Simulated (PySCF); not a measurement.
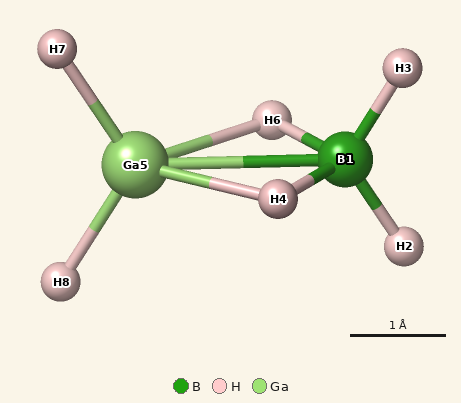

Figure 1. The structure as given in the input (ball-and-stick view, seen at a tilt; atoms are numbered from 1 in the order of the input). Sticks mark near contacts.

## GaBH₆: geometry relaxation

GaBH₆, computed with PBE0-D3(BJ)/def2-TZVPD geometry optimisation, gas phase (PySCF 2.14.0).

## Input
```
{"job": {"xc": "PBE0", "basis": "def2-TZVPD", "d3": "d3bj", "grid": 3, "kind": "geom", "shake": 0.01}, "charge": 0, "multiplicity": 1, "parts": [{"atoms": "0-3", "charge": 0, "multiplicity": 1}, {"atoms": "4-7", "charge": 0, "multiplicity": 1}]}
B     -0.349419    -0.087605     0.463758
H     -1.166190    -0.533853    -0.279947
H     -0.098416     1.075415     0.389645
H      0.757886    -0.735845     0.307453
Ga     0.594123    -1.370472     1.996126
H     -0.810976    -0.267730     1.658798
H      1.655376    -0.780199     2.997786
H      0.254071    -2.869924     2.111140
```

The first line tells a small driver script what to run in PySCF; the rest is the geometry in Å.

Launch command:
```bash
OMP_NUM_THREADS=1 python <driver script> task.json out
```

## Log
```
step   0  E = -1952.99149255  max force = 0.006845
step   1  E = -1952.99300300  max force = 0.007677
step   2  E = -1952.99402741  max force = 0.004592
step   3  E = -1952.99430913  max force = 0.002732
step   4  E = -1952.99436857  max force = 0.001685
step   5  E = -1952.99439735  max force = 0.000787
step   6  E = -1952.99440784  max force = 0.000395
optimisation converged
```

## Trajectory as extended XYZ (Å, eV, eV/Å), 7 frames, from step=0 to step=6
```
8
Properties=species:S:1:pos:R:3:forces:R:3 step=0 energy=-53143.60540
B    -0.3494   -0.0876    0.4638   -0.0075  -0.0282   0.2029
H    -1.1662   -0.5339   -0.2799    0.0091  -0.1988  -0.0447
H    -0.0984    1.0754    0.3896    0.1562   0.0593   0.0619
H     0.7579   -0.7359    0.3075   -0.0952  -0.0296   0.1272
Ga    0.5941   -1.3705    1.9961    0.1973   0.3520   0.1467
H    -0.8110   -0.2677    1.6588    0.2114  -0.1692   0.0329
H     1.6554   -0.7802    2.9978   -0.1836   0.2228  -0.2749
H     0.2541   -2.8699    2.1111   -0.2877  -0.2083  -0.2519
8
Properties=species:S:1:pos:R:3:forces:R:3 step=1 energy=-53143.64650
B    -0.7524   -0.1528    1.2865   -0.0287   0.1773  -0.3612
H    -1.7819   -0.6291    0.9124   -0.0214  -0.0707   0.1171
H    -0.6953    1.0075    1.5644    0.0072  -0.0121   0.1180
H     0.0612   -0.2818    0.2743   -0.3948   0.2844  -0.1001
Ga    1.0606   -1.3232    1.1615    0.2602  -0.3891   0.0411
H    -0.2863   -0.8402    2.2633    0.0348  -0.0186  -0.0487
H     2.3570   -0.5653    1.5094    0.1623   0.0600   0.1505
H     0.8734   -2.7856    0.6723   -0.0197  -0.0312   0.0832
8
Properties=species:S:1:pos:R:3:forces:R:3 step=2 energy=-53143.67438
B    -0.7566   -0.1469    1.2764    0.0266   0.0997  -0.2361
H    -1.7899   -0.6323    0.9240   -0.0195  -0.0511   0.1009
H    -0.6998    1.0090    1.5746   -0.0055  -0.0184   0.1003
H     0.0321   -0.2568    0.2533   -0.1115   0.0664  -0.0236
Ga    1.0714   -1.3290    1.1514    0.1465  -0.0738   0.0528
H    -0.2762   -0.8412    2.2454    0.0177   0.0040  -0.0631
H     2.3781   -0.5744    1.5319   -0.0378  -0.0251   0.0379
H     0.8772   -2.7990    0.6871   -0.0166  -0.0017   0.0310
8
Properties=species:S:1:pos:R:3:forces:R:3 step=3 energy=-53143.68204
B    -0.7565   -0.1420    1.2654    0.0268   0.0532  -0.1405
H    -1.7932   -0.6390    0.9381   -0.0105  -0.0176   0.0628
H    -0.7009    1.0083    1.5866   -0.0144  -0.0178   0.0574
H     0.0176   -0.2422    0.2364    0.0092  -0.0225  -0.0008
Ga    1.0786   -1.3302    1.1442   -0.0082   0.0032   0.0573
H    -0.2671   -0.8389    2.2268    0.0213  -0.0079  -0.0264
H     2.3793   -0.5819    1.5481   -0.0107   0.0040   0.0011
H     0.8784   -2.8046    0.6985   -0.0135   0.0054  -0.0108
8
Properties=species:S:1:pos:R:3:forces:R:3 step=4 energy=-53143.68366
B    -0.7551   -0.1398    1.2585    0.0139   0.0344  -0.0867
H    -1.7942   -0.6420    0.9468   -0.0043  -0.0062   0.0305
H    -0.7020    1.0068    1.5928   -0.0087  -0.0105   0.0278
H     0.0158   -0.2397    0.2286    0.0201  -0.0303   0.0059
Ga    1.0801   -1.3306    1.1437   -0.0273   0.0155   0.0567
H    -0.2631   -0.8373    2.2177    0.0210  -0.0153  -0.0002
H     2.3786   -0.5826    1.5551   -0.0074   0.0048  -0.0130
H     0.8761   -2.8054    0.7010   -0.0073   0.0075  -0.0211
8
Properties=species:S:1:pos:R:3:forces:R:3 step=5 energy=-53143.68444
B    -0.7535   -0.1384    1.2529    0.0023   0.0171  -0.0366
H    -1.7943   -0.6438    0.9529   -0.0006  -0.0005   0.0046
H    -0.7026    1.0055    1.5963   -0.0014  -0.0023   0.0056
H     0.0174   -0.2412    0.2243    0.0067  -0.0182   0.0060
Ga    1.0798   -1.3310    1.1467   -0.0177   0.0072   0.0404
H    -0.2606   -0.8361    2.2130    0.0127  -0.0130   0.0121
H     2.3768   -0.5815    1.5582   -0.0005   0.0036  -0.0134
H     0.8732   -2.8040    0.6999   -0.0015   0.0061  -0.0187
8
Properties=species:S:1:pos:R:3:forces:R:3 step=6 energy=-53143.68473
B    -0.7526   -0.1378    1.2503   -0.0025   0.0061  -0.0058
H    -1.7941   -0.6445    0.9548    0.0011   0.0012  -0.0048
H    -0.7025    1.0051    1.5968    0.0019   0.0007  -0.0030
H     0.0194   -0.2441    0.2237   -0.0058  -0.0049   0.0013
Ga    1.0789   -1.3315    1.1509   -0.0022  -0.0011   0.0203
H    -0.2602   -0.8356    2.2128    0.0036  -0.0058   0.0087
H     2.3759   -0.5801    1.5580    0.0027   0.0011  -0.0065
H     0.8715   -2.8022    0.6968    0.0012   0.0026  -0.0101
```

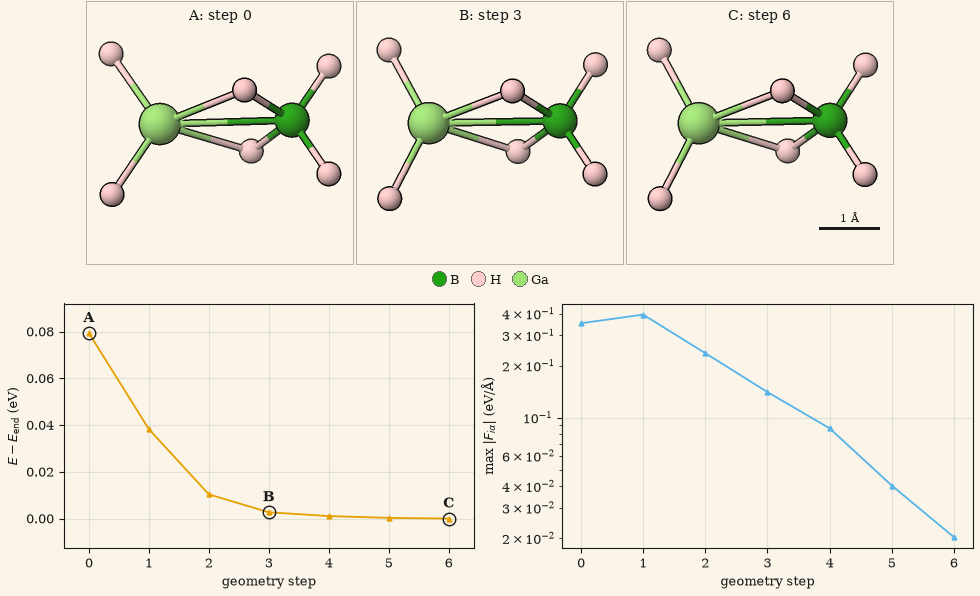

Figure 2. Frames of the relaxation (ball-and-stick view, seen at a tilt) above the curves, on which the letters mark them (steps are counted from 0).

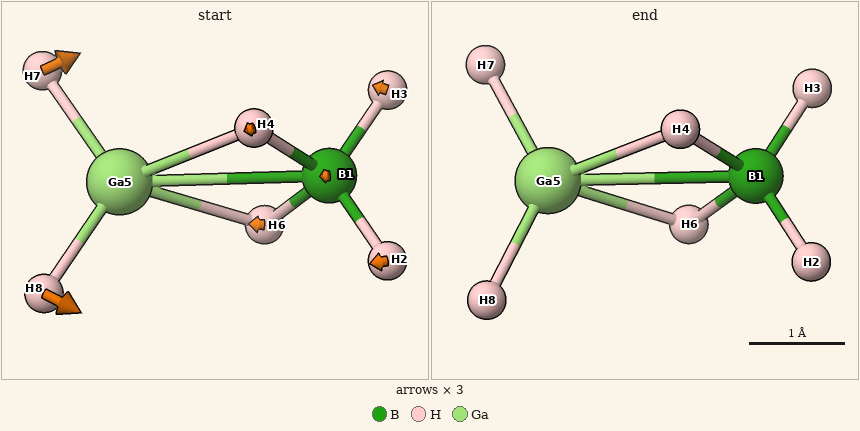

Figure 3. Before (left) and after (right) the relaxation, at one scale (ball-and-stick view, seen at a tilt). The orange arrows give the displacements, magnified 3 times. The largest moves after the best rigid fit, 0.16 Å, are those of H7 and H8. By element the largest moves are H 0.16 Å, B 0.04 Å, Ga 0.02 Å. Distances before and after: Ga5–H6 1.818 → 1.780 Å, H4–Ga5 1.811 → 1.779 Å, B1–Ga5 2.210 → 2.188 Å, Ga5–H7 1.574 → 1.553 Å. Among the angles that change: H7–Ga5–H8 117.8° → 130.3°, H6–Ga5–H8 115.7° → 109.7°, B1–Ga5–H7 120.8° → 115.0°. After 6 geometry steps the energy has fallen by 0.079 eV. The largest force component goes from 0.35 to 0.02 eV/Å. (Atoms are counted from 1 in the order of the input.)

## Summary

- outcome: converged
- total energy: −1952.994408 hartree
- dipole moment: 1.62 D
- point group: C2v
- hardware: 1 CPU thread, shared host
- wall time: 89 s
- peak memory: 0.61 GiB

Hardware: one thread of Arm Neoverse N1. The machine was shared with other jobs.
